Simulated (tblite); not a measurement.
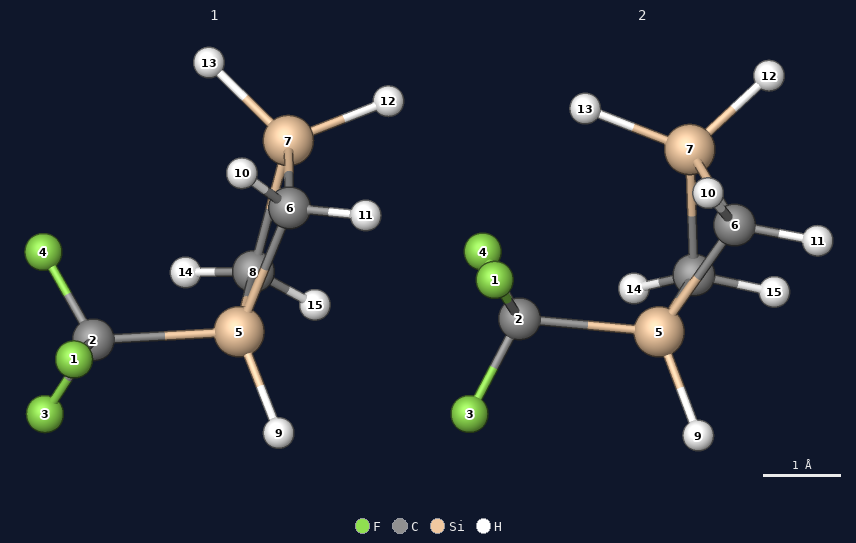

Two geometries of C$_{3}$H$_{7}$F$_{3}$Si$_{2}$, drawn at one scale. One is the start of a relaxation, the other its converged end. Style: ball-and-stick. Shown from a free direction.

Level of theory: GFN2-xTB geometry optimisation, gas phase in tblite 0.8.0. 

Which of the two is the end point?

Answer. Structure 1 is the relaxed one. Over 129 geometry steps the energy falls by 22.2 kcal/mol. The largest move after the best rigid fit is that of F1, 1.06 Å. Largest moves by element: F 1.06 Å, H 1.02 Å, Si 0.41 Å, C 0.32 Å. Some distances before and after: C2–Si5 1.856 → 1.946 Å, Si7–C8 1.873 → 1.933 Å, C2–F3 1.406 → 1.350 Å, C6–Si7 1.882 → 1.933 Å. Bond angles that change, for instance: C8–Si5–H9 113.0° → 123.4°, H14–C8–H15 116.5° → 106.6°, C2–Si5–H9 114.1° → 104.4°. Among other motions, torsion angles change about C2–Si5 by about 35°. The run took 0.8 s on 1 thread of Arm Neoverse V2, on a shared host.
